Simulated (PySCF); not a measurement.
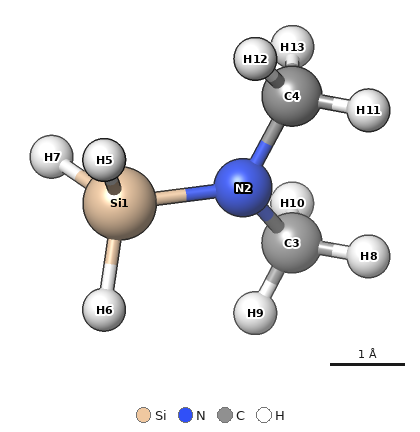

**Figure 1.** The structure as given in the input (ball-and-stick view, seen at a tilt; atoms are numbered from 1 in the order of the input). Bond lengths as drawn: C–H 1.09 to 1.10 Å, C–N 1.44 Å, H–Si 1.46 to 1.48 Å and N–Si 1.72 Å.

Geometry relaxation of C₂H₉NSi

System: C₂H₉NSi, SMILES CN(C)[SiH3].
Method: PBE0-D3(BJ)/def2-SVP geometry optimisation, gas phase (PySCF 2.14.0).

### The input
```
{"job": {"xc": "PBE0", "basis": "def2-SVP", "d3": "d3bj", "grid": 2, "kind": "geom"}, "charge": 0, "multiplicity": 1}
Si     0.771727     1.053621    -1.009647
N     -0.061978    -0.164953    -0.128848
C      0.641826    -1.100254     0.710275
C     -1.430326     0.010037     0.285157
H     -0.181052     1.513016    -2.018943
H      1.936738     0.380578    -1.582300
H      1.231666     2.215092    -0.224981
H      0.119725    -2.062164     0.712508
H      1.649289    -1.249353     0.330643
H      0.709336    -0.749400     1.748439
H     -1.943324    -0.956811     0.288695
H     -1.941315     0.675478    -0.405575
H     -1.502312     0.435111     1.294576
```

The first line tells a small driver script what to run in PySCF; the rest is the geometry in Å.

Launch command:
```bash
OMP_NUM_THREADS=1 python <driver script> task.json out
```

### Log
```
step   0  E = -425.39395660  max force = 0.010976
step   1  E = -425.39668684  max force = 0.003083
step   2  E = -425.39675389  max force = 0.000854
step   3  E = -425.39675842  max force = 0.000092
optimisation converged
```

### Trajectory as extended XYZ (Å, eV, eV/Å), 4 frames, from step=0 to step=3
```
13
Properties=species:S:1:pos:R:3:forces:R:3 step=0 energy=-11575.55916
Si    0.7717    1.0536   -1.0096   -0.2077  -0.3255   0.1811
N    -0.0620   -0.1650   -0.1288   -0.2831  -0.3770   0.4038
C     0.6418   -1.1002    0.7103   -0.2132   0.4090  -0.3092
C    -1.4303    0.0100    0.2852    0.5352   0.0035  -0.1638
H    -0.1810    1.5130   -2.0189   -0.2777   0.3371  -0.5090
H     1.9367    0.3806   -1.5823    0.5644  -0.1156  -0.3328
H     1.2317    2.2151   -0.2250    0.2010   0.4688   0.2358
H     0.1197   -2.0622    0.7125   -0.0773  -0.3709   0.0488
H     1.6493   -1.2493    0.3306    0.4661  -0.1815  -0.0790
H     0.7093   -0.7494    1.7484    0.0873   0.0092   0.4052
H    -1.9433   -0.9568    0.2887   -0.2746  -0.2630   0.0078
H    -1.9413    0.6755   -0.4056   -0.3605   0.2612  -0.2527
H    -1.5023    0.4351    1.2946   -0.1601   0.1447   0.3639
13
Properties=species:S:1:pos:R:3:forces:R:3 step=1 energy=-11575.63346
Si    0.7780    1.0594   -1.0189    0.0781   0.1586  -0.0023
N    -0.0560   -0.1363   -0.0795    0.0279   0.0038  -0.0831
C     0.6665   -1.0748    0.7372    0.0284  -0.0826   0.0970
C    -1.4296    0.0447    0.3078   -0.1100   0.0001   0.0652
H    -0.1463    1.5738   -2.0773   -0.0120  -0.0485   0.0356
H     1.9869    0.4311   -1.6376   -0.0449  -0.0310   0.0293
H     1.2610    2.2603   -0.2428   -0.0187  -0.0484  -0.0302
H     0.1606   -2.0602    0.7420    0.0311   0.0367  -0.0109
H     1.6871   -1.2303    0.3517   -0.0420   0.0137   0.0005
H     0.7548   -0.7524    1.7975    0.0039  -0.0081  -0.0514
H    -1.9682   -0.9233    0.3048    0.0183   0.0431  -0.0138
H    -1.9526    0.7149   -0.3934    0.0322  -0.0267   0.0155
H    -1.5422    0.4733    1.3273    0.0078  -0.0107  -0.0514
13
Properties=species:S:1:pos:R:3:forces:R:3 step=2 energy=-11575.63528
Si    0.7788    1.0635   -1.0149    0.0218   0.0439  -0.0070
N    -0.0549   -0.1346   -0.0780    0.0001  -0.0173  -0.0079
C     0.6688   -1.0753    0.7376    0.0014  -0.0150   0.0274
C    -1.4306    0.0462    0.3070   -0.0234   0.0005   0.0216
H    -0.1544    1.5647   -2.0692   -0.0096  -0.0064   0.0036
H     1.9800    0.4220   -1.6302   -0.0010  -0.0102   0.0044
H     1.2632    2.2640   -0.2458   -0.0017  -0.0058  -0.0056
H     0.1671   -2.0613    0.7384    0.0012   0.0054  -0.0075
H     1.6876   -1.2259    0.3490    0.0006   0.0008  -0.0039
H     0.7586   -0.7557    1.7969    0.0008   0.0017  -0.0081
H    -1.9705   -0.9194    0.2992    0.0054   0.0027  -0.0061
H    -1.9476    0.7171   -0.3960    0.0012  -0.0003  -0.0036
H    -1.5461    0.4748    1.3246    0.0032   0.0001  -0.0074
13
Properties=species:S:1:pos:R:3:forces:R:3 step=3 energy=-11575.63541
Si    0.7790    1.0658   -1.0145    0.0031  -0.0018  -0.0022
N    -0.0536   -0.1339   -0.0771   -0.0035  -0.0023   0.0047
C     0.6691   -1.0761    0.7385    0.0024   0.0021  -0.0017
C    -1.4301    0.0465    0.3072   -0.0022   0.0010   0.0006
H    -0.1586    1.5624   -2.0669   -0.0016   0.0008   0.0008
H     1.9788    0.4208   -1.6294    0.0018   0.0001   0.0008
H     1.2639    2.2672   -0.2484    0.0006   0.0013  -0.0005
H     0.1668   -2.0615    0.7365   -0.0006  -0.0008  -0.0009
H     1.6879   -1.2264    0.3497    0.0013  -0.0002  -0.0005
H     0.7586   -0.7575    1.7978   -0.0002   0.0006  -0.0003
H    -1.9691   -0.9193    0.2974   -0.0004  -0.0015  -0.0004
H    -1.9461    0.7174   -0.3967   -0.0012   0.0005  -0.0008
H    -1.5466    0.4748    1.3244    0.0004   0.0001   0.0003
```

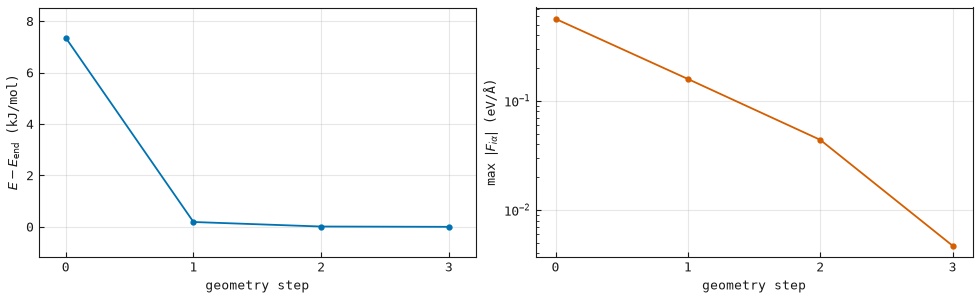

**Figure 2.** Progress of the relaxation, step by step (steps are counted from 0).

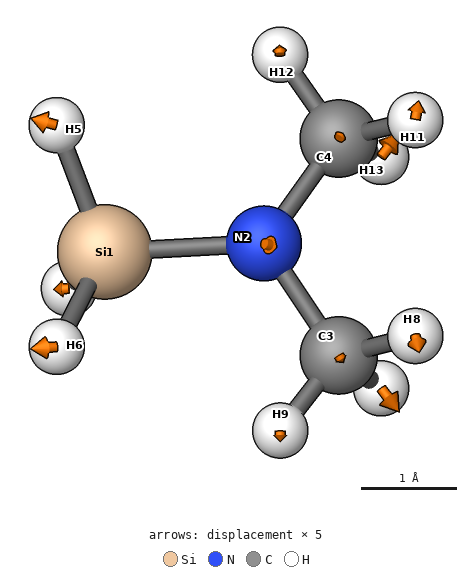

**Figure 3.** The starting structure with the displacements as orange arrows, magnified 5 times (ball-and-stick view, seen at a tilt). The two geometries are laid on each other by the best rigid fit. Over 3 geometry steps the energy falls by 7.36 kJ/mol. Largest force component: 0.56 eV/Å at the start, 0.0047 eV/Å at the end. The largest move after the best rigid fit is that of H10, 0.067 Å. By element the largest moves are H 0.067 Å, N 0.042 Å, C 0.020 Å, Si 0.015 Å. Among the contacts that change: Si1–H5 1.462 → 1.494 Å, Si1–H7 1.475 → 1.505 Å, Si1–N2 1.719 → 1.735 Å, C3–H9 1.087 → 1.101 Å. Among the angles that change: N2–Si1–H5 105.1° → 108.0°, H5–Si1–H6 113.2° → 110.9°, C3–N2–C4 112.1° → 114.2°. (Atoms are counted from 1 in the order of the input.)

### Summary

```csv
quantity,value
outcome,converged
total energy,−425.396758 hartree
dipole moment,0.95 D
point group,Cs
hardware,"1 CPU thread, shared host"
wall time,22 s
peak memory,0.55 GiB
```

Hardware used: one thread of Intel Xeon Platinum 8375C. The machine was shared with other jobs.
